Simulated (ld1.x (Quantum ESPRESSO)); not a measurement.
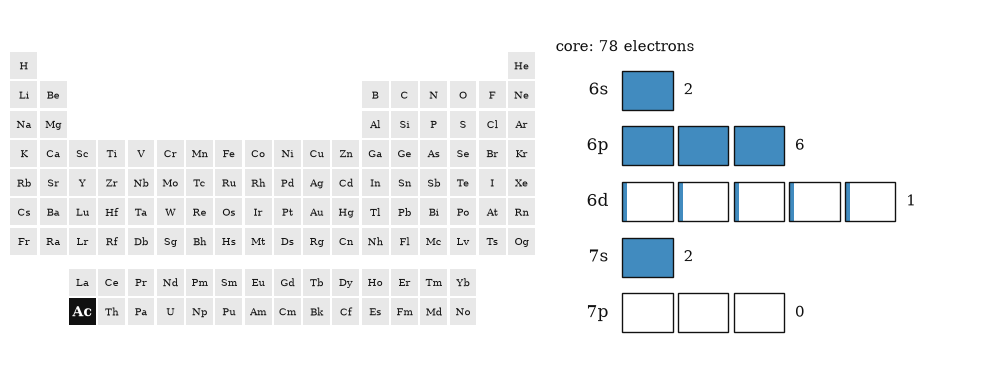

**Figure 1.** Left, the place of actinium in the periodic table; right, the valence shells of the reference configuration: a box for each of the 2l + 1 orbitals, shaded by the share of the shell that is filled, with the electron count at the right. The shells are those of the unaltered input.

**Run report: Ac, pseudopotential generation**

Actinium (Ac, Z = 89), core [Xe] 4f14 5d10, reference valence 6s2 6p6 6d1 7s2 7p0, valence charge 11. (This line and the method describe the unaltered input from which the odd one was made.) Level asked for: PAW potential, PBE, scalar-relativistic, made with ld1.x (Quantum ESPRESSO) 7.5.

Input:
```
 &input
   title='Ac', zed=89., rel=1, dft='PBE', iswitch=3,
   config='[Rn] 5f-2 6d1 7s2 7p0',
   nld=4, rlderiv=3.70, eminld=-5.0, emaxld=5.0, deld=0.02
 /
 &inputp
   pseudotype=3, lpaw=.true., tm=.true., lloc=-2, rcloc=3.30,
   nlcc=.true., new_core_ps=.true.,
   which_augfun='PSQ', rmatch_augfun_nc=.true.,
   file_pseudopw='Ac.UPF', file_wfcaegen='ae.wfc', file_wfcncgen='nc.wfc', file_beta='beta', file_chi='chi', file_wfcusgen='us.wfc'
 /
7
6S  1  0   2.00   0.00  2.60  2.75  0.0
7S  2  0   2.00   0.00  2.60  2.75  0.0
6P  2  1   6.00   0.00  2.85  3.40  0.0
7P  3  1   0.00   0.00  2.85  3.40  0.0
6D  3  2   1.00   0.00  1.95  2.65  0.0
6D  3  2   0.00   4.15  1.95  2.65  0.0
5F  4  3  -2.00   0.00  2.05  2.75  0.0
 &test
   configts(1)='6s2 6p6 6d1 7s2 7p0'
 /
```

Run as:
```bash
ld1.x < Ac.in > Ac.out
```

Log:
```
     Program LD1 v.7.5

     !!!!!!!!!!!!!!!!!!! WARNING !!!!!!!!!!!!!!!!!!!!!!!
     Message from routine ld1_readin:
     US requires at least two energies per channel 5F
     !!!!!!!!!!!!!!!!!!!!!!!!!!!!!!!!!!!!!!!!!!!!!!!!!!!
     --------------------------- All-electron run ----------------------------

     Ac
     scalar relativistic calculation

     atomic number is 89.00
     dft =PBE   lsd =0 sic =0 latt =0  beta=0.20 tr2=1.0E-14
     Exchange-correlation= PBE
                           (   1   4   3   4   0   0   0)
     mesh =1289 r(mesh) = 100.62127 a.u. xmin = -7.00 dx = 0.01250
     1 Ry =  13.60569312 eV, c = 137.03599908

     n l     nl                  e(Ry)          e(Ha)          e(eV)
     1 0     1S 1( 2.00)     -7873.5173     -3936.7586   -107124.6601
     2 0     2S 1( 2.00)     -1453.4931      -726.7466    -19775.7817
     2 1     2P 1( 6.00)     -1219.9261      -609.9631    -16597.9405
     3 0     3S 1( 2.00)      -362.4540      -181.2270     -4931.4373
     3 1     3P 1( 6.00)      -297.0770      -148.5385     -4041.9378
     4 0     4S 1( 2.00)       -90.0625       -45.0313     -1225.3629
     4 1     4P 1( 6.00)       -68.6904       -34.3452      -934.5801
     3 2     3D 1(10.00)      -237.6221      -118.8111     -3233.0140
     5 0     5S 1( 2.00)       -19.3143        -9.6571      -262.7838
     5 1     5P 1( 6.00)       -12.8720        -6.4360      -175.1327
     4 2     4D 1(10.00)       -46.2487       -23.1244      -629.2460
     6 0     6S 1( 2.00)        -2.9832        -1.4916       -40.5879
     5 2     5D 1(10.00)        -5.8894        -2.9447       -80.1288
     4 3     4F 1(14.00)       -22.1056       -11.0528      -300.7615
     6 1     6P 1( 6.00)        -1.4789        -0.7394       -20.1211
     6 2     6D 1( 1.00)        -0.1655        -0.0828        -2.2521
     7 0     7S 1( 2.00)        -0.2899        -0.1450        -3.9448
     7 1     7P 1( 0.00)        -0.0870        -0.0435        -1.1843

     final scf error:  8.0E-15 reached in  30 iterations

     Etot =  -51407.762214 Ry,  -25703.881107 Ha, -699438.236825 eV

     Ekin =   59735.427838 Ry,   29867.713919 Ha,  812741.899736 eV
     Encl = -129524.662602 Ry,  -64762.331301 Ha,-1762272.811218 eV
     Eh   =   19271.067127 Ry,    9635.533563 Ha,  262196.225477 eV
     Exc  =    -889.594577 Ry,    -444.797289 Ha,  -12103.550820 eV

     normalization and overlap integrals

     s(1S/1S) =  1.000000  <r> =   0.0143  <r2> =    0.0003  r(max) =   0.0086
     s(2S/2S) =  1.000000  <r> =   0.0602  <r2> =    0.0043  r(max) =   0.0510
     s(2P/2P) =  1.000000  <r> =   0.0556  <r2> =    0.0038  r(max) =   0.0428
     s(3S/3S) =  1.000000  <r> =   0.1552  <r2> =    0.0276  r(max) =   0.1439
     s(3P/3P) =  1.000000  <r> =   0.1588  <r2> =    0.0293  r(max) =   0.1457
     s(4S/4S) =  1.000000  <r> =   0.3376  <r2> =    0.1286  r(max) =   0.3203
     s(4P/4P) =  1.000000  <r> =   0.3625  <r2> =    0.1492  r(max) =   0.3409
     s(3D/3D) =  1.000000  <r> =   0.1442  <r2> =    0.0243  r(max) =   0.1193
     s(5S/5S) =  1.000000  <r> =   0.7140  <r2> =    0.5696  r(max) =   0.6780
     s(5P/5P) =  1.000000  <r> =   0.8047  <r2> =    0.7266  r(max) =   0.7493
     s(4D/4D) =  1.000000  <r> =   0.3773  <r2> =    0.1639  r(max) =   0.3452
     s(6S/6S) =  1.000000  <r> =   1.5994  <r2> =    2.8576  r(max) =   1.4533
     s(5D/5D) =  1.000000  <r> =   0.9607  <r2> =    1.0495  r(max) =   0.8597
     s(4F/4F) =  1.000000  <r> =   0.3787  <r2> =    0.1688  r(max) =   0.3009
     s(6P/6P) =  1.000000  <r> =   1.9756  <r2> =    4.3956  r(max) =   1.7531
     s(6D/6D) =  1.000000  <r> =   3.5567  <r2> =   15.1206  r(max) =   2.6482
     s(7S/7S) =  1.000000  <r> =   4.3386  <r2> =   21.2421  r(max) =   3.7579
     s(7P/7P) =  1.000000  <r> =   6.3304  <r2> =   45.8454  r(max) =   5.2011

     ------------------------ End of All-electron run ------------------------

     --------------------- Generating PAW atomic setup --------------------

      Generating local potential from pseudized AE potential:
      Matching radius rcloc =   3.3000
      Enforcing V''(0)=0 (lloc=-2)

      Local pseudo, rcloc= 3.275 Estimated cut-off energy=     3.13 Ry

      Computing core charge for nlcc:

       r > 1.30 : true rho core
      Core charge pseudized with two Bessel functions
      Integrated core pseudo-charge :  24.31
      Wfc-us  6S rcutus= 2.749  Estimated cut-off energy=     7.53 Ry
      Wfc-us  7S rcutus= 2.749  Estimated cut-off energy=    15.24 Ry
      Wfc-us  6P rcutus= 3.358  Estimated cut-off energy=     7.74 Ry
      Wfc-us  7P rcutus= 3.358  Estimated cut-off energy=    14.42 Ry
      Wfc-us  6D rcutus= 2.681  Estimated cut-off energy=    15.43 Ry
      Wfc-us  6D rcutus= 2.681  Estimated cut-off energy=    29.68 Ry
     Message from routine find_qi:
     qmax not found

 %%%%%%%%%%%%%%%%%%%%%%%%%%%%%%%%%%%%%%%%%%%%%%%%%%%%%%%%%%%%%%%%%%%%%%%%%%%%%%
     Error in routine compute_phius (1):
     problems with find_qi
 %%%%%%%%%%%%%%%%%%%%%%%%%%%%%%%%%%%%%%%%%%%%%%%%%%%%%%%%%%%%%%%%%%%%%%%%%%%%%%

     stopping ...
```

What the run reported:

| quantity | value |
| --- | --- |
| outcome | ended with an error |
| hardware | 1 CPU thread, shared host |
| wall time | 0.72 s |

Diagnosis:

One thing in this input was made wrong on purpose: energy 0.00 typed for the extra wave 5F. The generator stopped with the message “compute_phius: problems with find_qi”. In words: no Bessel wave vectors were found that match the logarithmic derivative at the chosen radius.
